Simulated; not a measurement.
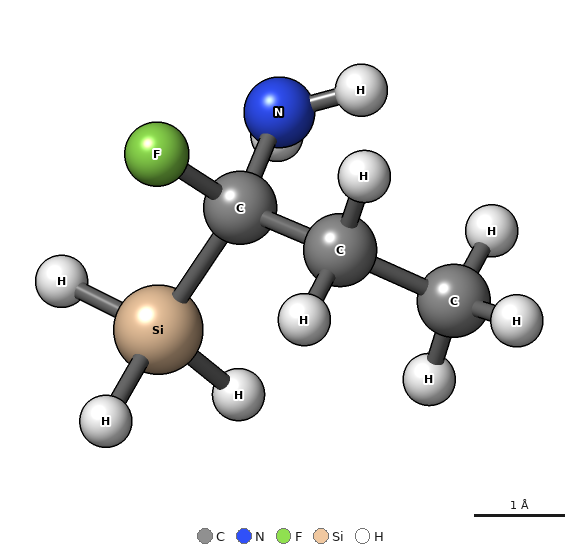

C₃H₁₀FNSi, before the relaxation. The picture is a ball-and-stick view, seen at a tilt.

The run was meant to prepare an end point of a later path (inversion) calculation, from a guessed geometry; whether the relaxed structure still is that end point isn't judged here.

Computed with an electronic-structure code, RKS PBE0/6-31G*.

The input:
```yaml
crystal:
  periodic: [false, false, false]
  atoms:
    - { symbol: C, position_ang: [0.2007, -1.8175, -0.6808] }
    - { symbol: C, position_ang: [0.9778, -0.5461, -0.3376] }
    - { symbol: C, position_ang: [0.1494, 0.7306, -0.013] }
    - { symbol: "N", position_ang: [-0.5996, 1.1382, -1.1236] }
    - { symbol: F, position_ang: [1.0945, 1.7349, 0.0945] }
    - { symbol: Si, position_ang: [-0.7851, 0.7096, 1.6302] }
    - { symbol: H, position_ang: [-0.4574, -1.5873, -1.5598] }
    - { symbol: H, position_ang: [0.8545, -2.5913, -0.9448] }
    - { symbol: H, position_ang: [-0.4778, -2.0729, 0.1821] }
    - { symbol: H, position_ang: [1.656, -0.3234, -1.1541] }
    - { symbol: H, position_ang: [1.6356, -0.7921, 0.5224] }
    - { symbol: H, position_ang: [-0.47228, 0.55307, -1.88863] }
    - { symbol: H, position_ang: [-1.6521, 1.1203, -0.90221] }
    - { symbol: H, position_ang: [0.0945, 0.4309, 2.7998] }
    - { symbol: H, position_ang: [-1.4669, 1.9829, 1.8789] }
    - { symbol: H, position_ang: [-1.8222, -0.3354, 1.6444] }
basis:
  gaussian: { orbitals: "6-31G*" }
hamiltonian:
  xc: pbe0
relax:
  f_tol: 0.015
  max_steps: 40
```

Launched with:
```bash
dft run input.yaml --threads 2 --pin off --max-ram 3072MiB --backend cpu --events-out ev --progress --plain --runs-dir out
```

Predict the outcome.

Answer. After 17 accepted moves (19 points after the start) the energy has fallen by 16.3 kcal/mol. The largest force component goes from 4.4 to 0.012 eV/Å. The line search rejected the trial steps at points 12, 16 of the run, counted from 0. The atom that moves furthest after the best rigid fit is H13 (0.74 Å). Largest moves by element: H 0.74 Å, N 0.30 Å, Si 0.14 Å, C 0.12 Å, F 0.08 Å. Near-neighbour distances that change, for instance: N4–H13 1.076 → 1.015 Å, C3–F5 1.383 → 1.432 Å, C1–H8 1.047 → 1.095 Å, N4–H12 0.972 → 1.019 Å. Among the angles between lasting bonds that change: N4–C3–F5 102.5° → 111.2°, H8–C1–H9 113.7° → 107.5°, N4–C3–Si6 115.4° → 110.2°.

Final geometry:

```xyz
16

C     0.1857   -1.8719   -0.5712
C     0.9584   -0.5753   -0.3681
C     0.0983    0.6413   -0.0522
N    -0.8017    0.9151   -1.1123
F     1.0280    1.7161    0.1273
Si   -0.8421    0.5859    1.6175
H    -0.5733   -1.7587   -1.3507
H     0.8645   -2.6797   -0.8631
H    -0.3259   -2.1874    0.3449
H     1.5323   -0.3288   -1.2745
H     1.6963   -0.6862    0.4343
H    -0.3115    0.9914   -2.0019
H    -1.3144    1.7776   -0.9594
H     0.1382    0.4831    2.7317
H    -1.6025    1.8617    1.7428
H    -1.8008   -0.5498    1.7027
```

After the run, drawn alike:

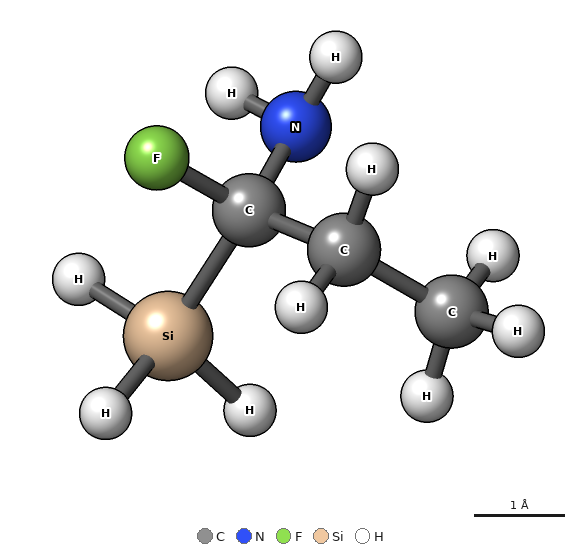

Cost: the PBE0/6-31G* relaxation behind this (16 atoms in its input) took 75 s (wall time) on 2 threads of Intel Xeon Platinum 8488C (Sapphire Rapids), with a peak memory of 0.31 GiB. The host was shared, so the time is rough. The program was a development build.
